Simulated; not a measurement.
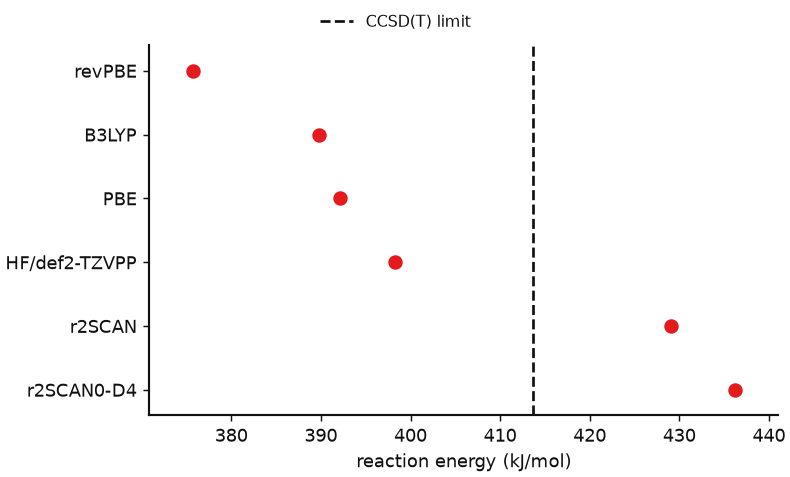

Electronic reaction energy of CH₉BOSi₂ (C[SiH2]OB[SiH3]) → CH₇BOSi (COB[SiH3]) + SiH₂ ([SiH2]) [singlet] (SMILES in brackets) at several levels (functionals in def2-TZVPP unless a basis is named), isolated molecules at PBE0-D4 triple-zeta geometries, minima by their frequencies, no zero-point or thermal terms. The line is frozen-core CCSD(T) at the basis limit (MP2 extrapolated from triple and quadruple zeta, plus CCSD(T) less MP2 in a smaller set). No dispersion term is added to revPBE, B3LYP, PBE and r2SCAN. The limit lies 10.5 kJ/mol from CCSD(T)/def2-TZVPP, so the line itself is uncertain by a part of that.

### What range do the values span, the line included?

From 375.7 kJ/mol (revPBE) to 436.2 kJ/mol (r2SCAN0-D4).

### Give the values.

```tsv
level	kJ/mol	less CCSD(T) limit
revPBE	375.7	−38.0
B3LYP	389.8	−23.9
PBE	392.2	−21.5
HF/def2-TZVPP	398.2	−15.5
r2SCAN	429.0	15.3
r2SCAN0-D4	436.2	22.5
CCSD(T) limit	413.7	0.0
```

Note: one conformer of each flexible molecule.
